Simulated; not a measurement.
# CsSb3: one candidate structure, part 2 of 3

Where does CsSb3 go from the start given, AlF3 type (R-3c, No. 167)?

DFT PBE, scalar-relativistic, plane waves, PAW. Earlier steps stand in the parts before.

### 4 The relaxation

Input file input.yaml:

```yaml
crystal:
  lattice:
    - [4.3001367495, 2.4826851098, 5.08618523]
    - [-4.3001367495, 2.4826851098, 5.08618523]
    - [0.0, -4.9653702197, 5.08618523]
  atoms:
    - { symbol: Cs, position: [0.5, 0.5, 0.5] }
    - { symbol: Cs, position: [0.0, 0.0, 0.0] }
    - { symbol: Sb, position: [0.9408121616, 0.5591878384, 0.75] }
    - { symbol: Sb, position: [0.75, 0.9408121616, 0.5591878384] }
    - { symbol: Sb, position: [0.5591878384, 0.75, 0.9408121616] }
    - { symbol: Sb, position: [0.0591878384, 0.4408121616, 0.25] }
    - { symbol: Sb, position: [0.25, 0.0591878384, 0.4408121616] }
    - { symbol: Sb, position: [0.4408121616, 0.25, 0.0591878384] }
basis:
  ecutwfc: 420
kpoints:
  mp_grid: { grid: [6, 6, 6] }
hamiltonian:
  xc: pbe
scf:
  occupations: { method: gaussian, width: 0.01 }
output:
  forces: true
  stress: true
  eigenvalues: true
  write_density: true
  write_potential: true
  elf: true
  volumetric_format: npy
relax:
  adjacent_minimum: "off"
  f_tol: 0.01
  max_steps: 80
  cell: { stress_tol: 0.05 }
```

On the command line:

```
$ dft run input.yaml --threads 1 --pin off --max-ram 2560MiB --backend cpu --events-out ev --progress --plain --runs-dir out
```

What it wrote:

```text
Warning: RAYON_NUM_THREADS=1 ignored (pool sized by the plan → 1); use --threads N
Engine: dft, aarch64-unknown-linux-gnu
Pseudopotentials: kind: paw
Pseudopotential: Cs, paw, valence charge 9, recommended cutoff 420 eV (normal), Cs.paw
Pseudopotential: Sb, paw, valence charge 15, recommended cutoff 420 eV (normal), Sb.paw
Functional definition: PBE
  parameter kappa = 0.804
  parameter beta = 0.06672455060314922
  exchange = pbe_x(kappa = kappa, mu = beta*pi^2/3)
  correlation = pbe_c(beta = beta)
Crystal: 8 atoms, lattice volume = 325.797 Å³
Basis set: ecut = 420 eV, 6353 PW (Γ), exchange–correlation on 96×96×96 points (8 copies of the dense FFT grid, shifted against one another)
Bands: 65, of which v1, the nominal top of the filled ones, is band 54 counted from 1 (53 counted from 0)
Symmetry: 12 space group operations
Space group: R-3c (ITA 167), of the structure as read, at distance tolerance 6.9e-5 Å
k-points: 32 of 216
Non-local potential: Cs, projectors of the file, l = 0: 3, l = 1: 2, l = 2: 2, l = 3: 2
Non-local potential: Sb, projectors of the file, l = 0: 2, l = 1: 2, l = 2: 2, l = 3: 2
PAW form: soft (Blöchl's): semilocal exchange-correlation on the pseudo side does not see the compensation charge
PAW one-centre angular grid: Cs, 194 points (default); XC on 64 Gauss nodes
PAW one-centre angular grid: Sb, 590 points (default); XC on 64 Gauss nodes
Initial density: superposition of atomic densities (neutral atoms: chi_scale 0, normalization atom), corrected by the library's trained network
Initial wavefunctions: pseudopotential atomic-orbital guess
Functional: x = pbe(κ = 0.804, μ = 0.2195149727645171), c = pbe(β = 0.06672455060314922)
SCF iter   1: F=—  HF=-50248.732277 eV  |F-HF|=—  |Δ(HF+E_count)|=         —  Δρ=2.74e-3  dr2=3.71e-2  ethr=1.77e-3  ⟨swp⟩=8.3  Hψ=8904  notcnv=0  defer=16
preconditioner: auto → LDOS  [metal: Δε(μ)=0.012 eV  Ē_g=8.067 eV  σ=0.010 eV  W_gap=0.48  n_scr=68 (ndim 8)  ℏωp=13.6 eV  f_vac=0.016  D(μ)=4.94/eV (n_scr^D=20)  β→1.0]
SCF iter   2: F=—  HF=-50248.730722 eV  |F-HF|=—  |Δ(HF+E_count)|=   1.55e-3  Δρ=1.66e-3  dr2=1.61e-2  ethr=3.44e-5  ⟨swp⟩=3.4  Hψ=4663  notcnv=0  defer=100
SCF iter   3: F=—  HF=-50248.726379 eV  |F-HF|=—  |Δ(HF+E_count)|=   4.34e-3  Δρ=5.16e-4  dr2=9.69e-4  ethr=1.49e-5  ⟨swp⟩=3.1  Hψ=4210  notcnv=0  defer=100
SCF iter   4: F=—  HF=-50248.726288 eV  |F-HF|=—  |Δ(HF+E_count)|=   9.07e-5  Δρ=1.10e-4  dr2=3.91e-5  ethr=8.97e-7  ⟨swp⟩=2.0  Hψ=3956  notcnv=0  defer=100
SCF iter   5: F=—  HF=-50248.726454 eV  |F-HF|=—  |Δ(HF+E_count)|=   1.66e-4  Δρ=3.28e-5  dr2=3.48e-6  ethr=3.62e-8  ⟨swp⟩=3.0  Hψ=3698  notcnv=0  defer=100
SCF iter   6: F=—  HF=-50248.726459 eV  |F-HF|=—  |Δ(HF+E_count)|=   4.73e-6  Δρ=8.84e-6  dr2=2.25e-7  ethr=3.23e-9  ⟨swp⟩=3.0  Hψ=3676  notcnv=0  defer=100
SCF iter   7: F=-50248.726459 eV  HF=-50248.726459 eV  |F-HF|=2.32e-9  |Δ(HF+E_count)|=   1.26e-7  Δρ=1.93e-6  dr2=1.18e-8  ethr=9.26e-11  ⟨swp⟩=18.8  Hψ=15795  notcnv=0
SCF 1 converged in 7 iterations: F = -50248.726459 eV  dr2 = 1.18e-8
relax step   1: F+E_penalty+E_count = -50248.72645909 eV  Δ(F+E_penalty+E_count) = +0.000e0 eV  max|allowed force component| = 4.703e-2 eV/Å  Δτ_max = 0.0000 Å  P = +0.236 GPa  Ω = 325.797 Å³  (7 SCF iters, dr2 threshold 1.00e-7 eV, accepted)
Crystal: 8 atoms, lattice volume = 329.960 Å³
Basis set: ecut = 420 eV, 6425 PW (Γ), exchange–correlation on 96×96×96 points (8 copies of the dense FFT grid, shifted against one another)
Initial density: handed on by an earlier stage of this run
Initial wavefunctions: those handed on with the density
iter 1 solved again at ethr=6.10e-7 eV; its pass at ethr=3.10e-3 eV (dr2=6.59e-4 eV) is discarded
SCF iter   1: F=—  HF=-50248.733176 eV  |F-HF|=—  |Δ(HF+E_count)|=         —  Δρ=4.47e-4  dr2=1.08e-3  ethr=6.10e-7  ⟨swp⟩=5.4  Hψ=10828  notcnv=0  defer=3
eigensolver tolerance schedule calibrated: the retry pair's looser diagonalisation under-reported the residual by θ = 0.39 (0.11/decade); ethr = c·dr2/N_el runs at the constant in force after the calibration composes with the one it found (an armed cap, an earlier calibration), c = 9.0e-2
preconditioner: auto → LDOS  [metal: Δε(μ)=0.009 eV  Ē_g=8.057 eV  σ=0.010 eV  W_gap=0.41  n_scr=68 (ndim 8)  ℏωp=13.6 eV  f_vac=0.022  D(μ)=4.93/eV (n_scr^D=20)  β→1.0]
SCF iter   2: F=—  HF=-50248.732827 eV  |F-HF|=—  |Δ(HF+E_count)|=   3.49e-4  Δρ=1.34e-4  dr2=5.85e-5  ethr=6.10e-7  ⟨swp⟩=4.2  Hψ=5128  notcnv=0  defer=1
SCF iter   3: F=—  HF=-50248.732945 eV  |F-HF|=—  |Δ(HF+E_count)|=   1.17e-4  Δρ=5.56e-5  dr2=1.70e-5  ethr=4.86e-8  ⟨swp⟩=2.0  Hψ=3811  notcnv=0  defer=1
SCF iter   4: F=—  HF=-50248.732940 eV  |F-HF|=—  |Δ(HF+E_count)|=   5.03e-6  Δρ=1.79e-5  dr2=1.59e-6  ethr=1.41e-8  ⟨swp⟩=2.0  Hψ=3810  notcnv=0  defer=1
SCF iter   5: F=-50248.732939 eV  HF=-50248.732939 eV  |F-HF|=9.90e-8  |Δ(HF+E_count)|=   4.58e-7  Δρ=5.10e-6  dr2=1.79e-7  ethr=1.66e-10  ⟨swp⟩=14.0  Hψ=17457  notcnv=0
SCF 2 converged in 5 iterations: F = -50248.732939 eV  dr2 = 1.79e-7
relax step   2: F+E_penalty+E_count = -50248.73293897 eV  Δ(F+E_penalty+E_count) = -6.480e-3 eV  max|allowed force component| = 5.651e-3 eV/Å  Δτ_max = 0.0109 Å  P = +0.121 GPa  Ω = 329.960 Å³  energy of the carried Pulay correction = -4.754e-4 eV  (5 SCF iters, dr2 threshold 1.99e-7 eV, accepted)
Crystal: 8 atoms, lattice volume = 333.147 Å³
Basis set: ecut = 420 eV, 6497 PW (Γ), exchange–correlation on 96×96×96 points (8 copies of the dense FFT grid, shifted against one another)
iter 1 solved again at ethr=3.15e-7 eV; its pass at ethr=3.10e-3 eV (dr2=3.40e-4 eV) is discarded
SCF iter   1: F=—  HF=-50248.734158 eV  |F-HF|=—  |Δ(HF+E_count)|=         —  Δρ=2.86e-4  dr2=5.06e-4  ethr=3.15e-7  ⟨swp⟩=4.8  Hψ=10733  notcnv=0  defer=2
preconditioner: auto → LDOS  [insulator: Δε(μ)=0.014 eV  Ē_g=8.047 eV  σ=0.010 eV  W_gap=0.57  n_scr=68 (ndim 8)  ℏωp=13.5 eV  f_vac=0.022  D(μ)=3.82/eV (n_scr^D=14)  ε∞_Penn≈3.8  β→1.0]
SCF iter   2: F=—  HF=-50248.734005 eV  |F-HF|=—  |Δ(HF+E_count)|=   1.53e-4  Δρ=9.13e-5  dr2=4.31e-5  ethr=3.15e-7  ⟨swp⟩=4.2  Hψ=4986  notcnv=0
SCF iter   3: F=—  HF=-50248.734141 eV  |F-HF|=—  |Δ(HF+E_count)|=   1.37e-4  Δρ=4.49e-5  dr2=1.19e-5  ethr=3.99e-8  ⟨swp⟩=2.0  Hψ=3819  notcnv=0
SCF iter   4: F=—  HF=-50248.734138 eV  |F-HF|=—  |Δ(HF+E_count)|=   3.59e-6  Δρ=1.06e-5  dr2=4.22e-7  ethr=1.10e-8  ⟨swp⟩=2.0  Hψ=3811  notcnv=0
SCF iter   5: F=-50248.734137 eV  HF=-50248.734137 eV  |F-HF|=7.31e-9  |Δ(HF+E_count)|=   9.66e-8  Δρ=2.51e-6  dr2=3.02e-8  ethr=5.45e-11  ⟨swp⟩=13.3  Hψ=16541  notcnv=0
SCF 3 converged in 5 iterations: F = -50248.734137 eV  dr2 = 3.02e-8
relax step   3: F+E_penalty+E_count = -50248.73413750 eV  Δ(F+E_penalty+E_count) = -1.199e-3 eV  max|allowed force component| = 7.150e-3 eV/Å  Δτ_max = 0.0065 Å  P = -0.009 GPa  Ω = 333.147 Å³  energy of the carried Pulay correction = -8.351e-4 eV  (5 SCF iters, dr2 threshold 5.89e-8 eV, accepted)
Initial wavefunctions: pseudopotential atomic-orbital guess (no wavefunctions were taken with the density)
iter 1 solved again at ethr=6.30e-7 eV; its pass at ethr=3.10e-3 eV (dr2=6.80e-4 eV) is discarded
SCF iter   1: F=—  HF=-50248.734800 eV  |F-HF|=—  |Δ(HF+E_count)|=         —  Δρ=1.62e-5  dr2=1.59e-7  ethr=6.30e-7  ⟨swp⟩=5.4  Hψ=14123  notcnv=0
eigensolver tolerance schedule: the retry pair's looser diagonalisation over-reported the residual by 4270.14 of it (diagonalisation noise at 6.58 of the residual, at the tolerance the schedule requests for it); recorded, not acted on — ethr = c·dr2/N_el stays at c = 1.0e-1
preconditioner: auto → LDOS  [insulator: Δε(μ)=0.014 eV  Ē_g=8.048 eV  σ=0.010 eV  W_gap=0.56  n_scr=68 (ndim 8)  ℏωp=13.5 eV  f_vac=0.022  D(μ)=3.85/eV (n_scr^D=14)  ε∞_Penn≈3.8  β→1.0]
SCF iter   2: F=—  HF=-50248.734939 eV  |F-HF|=—  |Δ(HF+E_count)|=   1.39e-4  Δρ=3.32e-6  dr2=3.32e-8  ethr=1.48e-10  ⟨swp⟩=3.3  Hψ=4507  notcnv=0
SCF iter   3: F=—  HF=-50248.734939 eV  |F-HF|=—  |Δ(HF+E_count)|=   7.44e-9  Δρ=1.18e-6  dr2=6.59e-9  ethr=3.07e-11  ⟨swp⟩=2.0  Hψ=3811  notcnv=0
SCF iter   4: F=—  HF=-50248.734939 eV  |F-HF|=—  |Δ(HF+E_count)|=   1.37e-9  Δρ=3.63e-7  dr2=6.26e-10  ethr=6.11e-12  ⟨swp⟩=2.0  Hψ=3811  notcnv=0
SCF iter   5: F=-50248.734939 eV  HF=-50248.734939 eV  |F-HF|=2.18e-11  |Δ(HF+E_count)|=  1.46e-11  Δρ=1.05e-7  dr2=4.09e-11  ethr=1.00e-12  ⟨swp⟩=5.7  Hψ=10830  notcnv=0
SCF 4 converged in 5 iterations: F = -50248.734939 eV  dr2 = 4.09e-11
relax step   4: F+E_penalty+E_count = -50248.73493906 eV  Δ(F+E_penalty+E_count) = -8.016e-4 eV  max|allowed force component| = 7.266e-3 eV/Å  Δτ_max = 0.0000 Å  P = -0.011 GPa  Ω = 333.147 Å³  stress off target by 1.25e-2 GPa  SCF on the basis re-selected at this cell (its energy is not comparable with the rows above)  (5 SCF iters)
basis re-selected at this cell: Δ(F+E_penalty+E_count) = -8.016e-4 eV, ΔP = -0.002 GPa vs the last step (what re-selecting the basis moved, of the pressure what is left beyond the Pulay correction that the steps carried, after the strain that the cell walked since its last selection, with what the two solves' SCF thresholds leave and, on support functions, any second-order correction that the steps lacked; it is no measure of the basis error at this ecutwfc). This SCF's stress stands 1.25e-2 GPa from its target on what of the cell is left free (relax.cell.stress_tol is 5.00e-2 GPa) and its largest allowed force component is 7.27e-3 eV/Å (relax.f_tol is 1.00e-2 eV/Å): within both
SCF converged after 5 iterations
Free energy (F): -50248.734939 eV
Harris-Foulkes:  -50248.734939 eV  (|F-HF|=2.18e-11)
Internal energy: -50248.734747 eV  (E = F + TS)
E sigma→0 (E₀):  -50248.734843 eV
Entropy (-TS):   -0.000192 eV (-0.024 meV/atom)
Fermi energy:    6.397537 eV
--- Per-component energies (eV) ---
  E_band       = -1372.971326
  E_kinetic    = 1522.583534
  E_local      = -12484.908485  (includes V_loc(G=0)·N_el)
  E_nonlocal   = 2232.262910
  E_hartree    = 5594.791362
  E_xc         = -1176.084664
  E_vxc        = -825.903226  (∫ρ·V_xc dr)
  E_paw        = -37584.526084  (= ΣΔE_a)
  E_vpaw       = -3006.588993  (= ΣTr[D̂ρ^β])
  E_aug_tail   = -0.000012  (compensation charges beyond the density's cutoff)
  E_ewald      = -8352.853307
  E_smearing   = -0.000192  (= −TS)
  E_closure    = -0.000000  (closes the sum)
  Σ components = -50248.734939   (vs F -50248.734939, Δ=0.00e0)
--- Forces (eV/Å), atoms counted from 1 ---
  atom   1  Cs    -0.00000000    -0.00000000     0.00000000
  atom   2  Cs    -0.00000000     0.00000000     0.00000000
  atom   3  Sb    -0.00726628     0.00000000     0.00000000
  atom   4  Sb     0.00363314    -0.00629279    -0.00000000
  atom   5  Sb     0.00363314     0.00629279     0.00000000
  atom   6  Sb     0.00726628    -0.00000000     0.00000000
  atom   7  Sb    -0.00363314     0.00629279     0.00000000
  atom   8  Sb    -0.00363314    -0.00629279    -0.00000000
  max |Σ_I F_I| component: 9.54e-18 eV/Å
--- Stress (GPa, compression-positive) ---
       -0.012513      -0.000000       0.000000
        0.000000      -0.012513      -0.000000
        0.000000      -0.000000      -0.007645
  P = ⅓ Tr σ = -0.0109 GPa (-0.109 kbar)
--- Band table (eV; the first three rows and the last of 32) ---
  k-point 0: bands = ["-22.5379", "-22.5343", "-22.5079", "-22.5079", "-22.5073", "-22.5073", "-22.4282", "-22.4281", "-22.3940", "-22.3940", "-22.3822", "-22.3822", "-22.3781", "-22.3720", "-22.3513", "-22.3513", "-22.3505", "-22.3505", "-22.3342", "-22.3342", "-22.3332", "-22.3332", "-22.3244", "-22.3139", "-22.2878", "-22.2878", "-22.2878", "-22.2878", "-22.2828", "-22.2816", "-15.5714", "-15.5648", "-4.7489", "-4.1046", "-2.6087", "-2.6087", "-2.4716", "-2.4716", "-2.4598", "-2.4191", "-1.8691", "-1.8691", "-0.8110", "-0.8110", "3.0972", "3.3591", "3.7374", "3.7374", "4.1845", "4.2995", "4.2995", "5.1031", "6.2245", "6.2245", "7.3355", "7.7407", "7.7407", "8.1520", "8.1520", "9.5001", "9.5001", "9.5977", "10.3822", "10.3827", "11.1775"]
  k-point 1: bands = ["-22.5377", "-22.5346", "-22.5080", "-22.5079", "-22.5072", "-22.5072", "-22.4282", "-22.4282", "-22.3936", "-22.3935", "-22.3828", "-22.3827", "-22.3777", "-22.3724", "-22.3513", "-22.3513", "-22.3505", "-22.3505", "-22.3342", "-22.3342", "-22.3333", "-22.3333", "-22.3235", "-22.3145", "-22.2879", "-22.2879", "-22.2878", "-22.2877", "-22.2827", "-22.2817", "-15.5709", "-15.5652", "-4.7236", "-4.1656", "-2.6366", "-2.5990", "-2.4877", "-2.4678", "-2.4460", "-2.4252", "-1.8083", "-1.7260", "-0.9145", "-0.8932", "3.1803", "3.3531", "3.7226", "3.7395", "4.2254", "4.3679", "4.3768", "5.1370", "6.1502", "6.2335", "7.2572", "7.3277", "7.7373", "8.2176", "8.3547", "9.0976", "9.3844", "9.5151", "10.2988", "10.7664", "10.9873"]
  k-point 2: bands = ["-22.5371", "-22.5353", "-22.5081", "-22.5080", "-22.5071", "-22.5071", "-22.4283", "-22.4283", "-22.3925", "-22.3923", "-22.3841", "-22.3839", "-22.3766", "-22.3735", "-22.3512", "-22.3512", "-22.3505", "-22.3505", "-22.3341", "-22.3341", "-22.3335", "-22.3334", "-22.3213", "-22.3162", "-22.2880", "-22.2880", "-22.2877", "-22.2877", "-22.2824", "-22.2819", "-15.5696", "-15.5663", "-4.6426", "-4.3221", "-2.6157", "-2.5795", "-2.5115", "-2.4764", "-2.4345", "-2.4171", "-1.6526", "-1.5135", "-1.1091", "-1.0824", "3.3115", "3.3416", "3.6237", "3.6444", "4.5449", "4.6032", "4.6072", "5.2235", "5.9876", "6.0725", "6.7200", "6.8660", "7.7899", "8.2261", "8.5495", "8.7723", "9.4720", "9.5724", "10.2224", "10.4548", "11.2235"]
  k-point 31: bands = ["-22.5362", "-22.5362", "-22.5077", "-22.5077", "-22.5077", "-22.5077", "-22.4281", "-22.4281", "-22.3881", "-22.3881", "-22.3881", "-22.3881", "-22.3750", "-22.3750", "-22.3507", "-22.3507", "-22.3507", "-22.3507", "-22.3338", "-22.3338", "-22.3338", "-22.3338", "-22.3193", "-22.3193", "-22.2879", "-22.2879", "-22.2879", "-22.2879", "-22.2820", "-22.2820", "-15.5676", "-15.5676", "-4.4825", "-4.4825", "-2.6614", "-2.6614", "-2.6614", "-2.6614", "-2.3536", "-2.3536", "-1.2680", "-1.2680", "-1.2680", "-1.2680", "2.9319", "2.9319", "4.6479", "4.6479", "4.6479", "4.6479", "5.0717", "5.0717", "6.3715", "6.3715", "6.3715", "6.3715", "7.7012", "7.7012", "8.4714", "8.4714", "8.4714", "8.4714", "10.2957", "10.2957", "10.7141"]
--- Relaxed structure (3 steps of the walk, 3 accepted, 1 SCFs on fresh bases) ---
  F+E_penalty+E_count = -50248.73493906 eV   max|allowed force component| = 7.266e-3 eV/Å   (the final SCF, on the basis selected at the relaxed cell)
  cell:  # Å, volume = 333.1468 Å³
    - [4.342564784099435, 2.507180947056486, 5.099791410872966]
    - [-4.342564784099435, 2.507180947056486, 5.099791410872966]
    - [-8.897409220565179e-35, -5.014361894163106, 5.099791410848318]
  atoms:
    - { symbol: Cs, position: [0.5000000000000001, 0.5000000000000001, 0.5000000000000001] }
    - { symbol: Cs, position: [-8.253548519468786e-21, -2.0860149607456197e-20, 2.911369812683206e-20] }
    - { symbol: Sb, position: [0.9387896189119319, 0.5612103810880678, 0.7499999999999999] }
    - { symbol: Sb, position: [0.7500000000000001, 0.938789618911932, 0.561210381088068] }
    - { symbol: Sb, position: [0.5612103810880676, 0.7499999999999998, 0.9387896189119318] }
    - { symbol: Sb, position: [0.061210381088068005, 0.4387896189119319, 0.24999999999999997] }
    - { symbol: Sb, position: [0.25, 0.06121038108806798, 0.438789618911932] }
    - { symbol: Sb, position: [0.43878961891193197, 0.25, 0.06121038108806798] }
```

It took 2.9 min on 1 thread of Arm Neoverse V2, shared host; peak memory 0.82 GiB.

The steps of the relaxation:

| step | energy from step 1 (eV/cell) | largest force component (eV/Å) | pressure (GPa) | volume (Å³) |
| --- | --- | --- | --- | --- |
| 1 | 0.0000 | 0.0470 | 0.24 | 325.80 |
| 2 | -0.0065 | 0.0057 | 0.12 | 329.96 |
| 3 | -0.0077 | 0.0072 | -0.01 | 333.15 |
| 4 | -0.0085 | 0.0073 | -0.01 | 333.15 |

Step 1 is the start. Step 4 repeats the geometry before it on a plane-wave basis chosen anew for that cell, so its energy need not be comparable with the rows above.

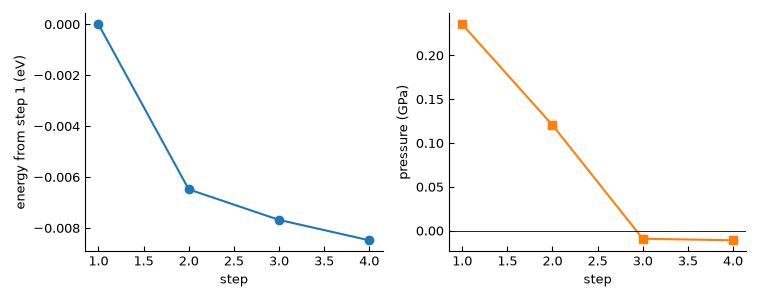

Energy and pressure along the relaxation.

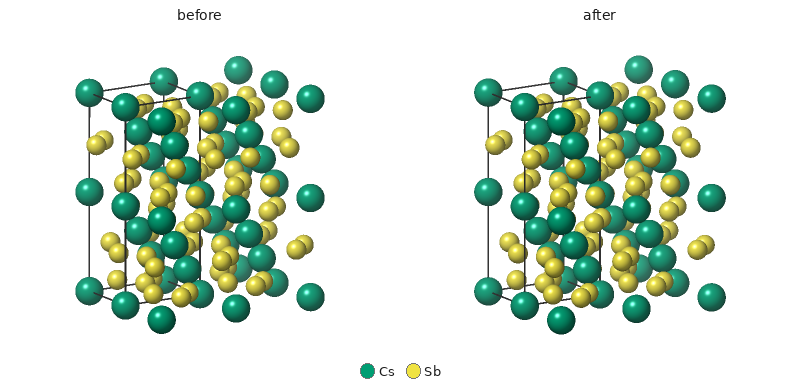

The structure before (left) and after (right) the relaxation, drawn at the same scale. The change is too small to see at this scale.

Lengths and angles in the start's conventional setting:

|  | before | after | change |
| --- | --- | --- | --- |
| a (Å) | 8.600 | 8.685 | +1.0 % |
| b (Å) | 8.600 | 8.685 | +1.0 % |
| c (Å) | 15.259 | 15.299 | +0.3 % |
| volume (Å³/atom) | 40.72 | 41.64 | +2.3 % |
| shortest distance (Å) | 2.842 | 2.840 | -0.1 % |
| space group (0.01 Å) | R-3c | R-3c | same |

The run keeps the 12 symmetry operations of the start, so it could not have lowered the symmetry.

Axes a, b and c in the maps are those of this run's conventional cell (a, b, c = 8.685, 8.685, 15.299 Å).

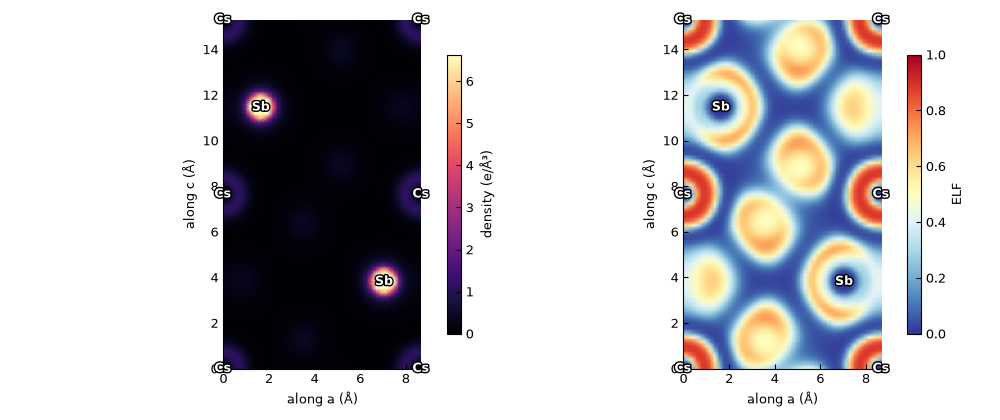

Density (left) and ELF (right) in a lattice plane of the grid's cell (edges 8.69 and 15.30 Å, at 0.000 of the third edge), which holds Cs and Sb. Only atoms in the plane are labelled; the density scale stops at 6.63 e/Å³. Both are smooth fields of the valence electrons: close to the nuclei they are not physical.

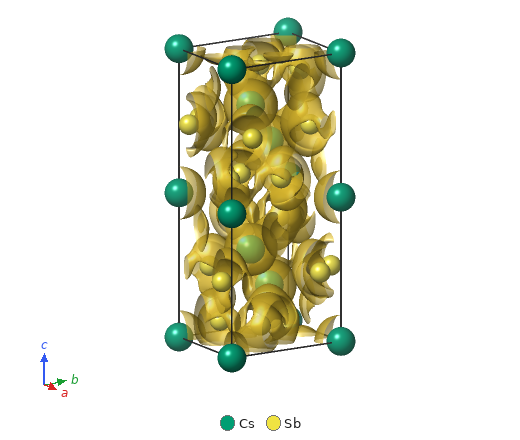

Surface of ELF = 0.57, drawn in one cell.

The highest ELF values outside the cores: 0.76 beside Sb, off the lines to its neighbours, 1.5 Å from Sb; 0.63 on the Sb–Sb line, 1.4 Å from Sb.

(Continued in part 3 of 3.)
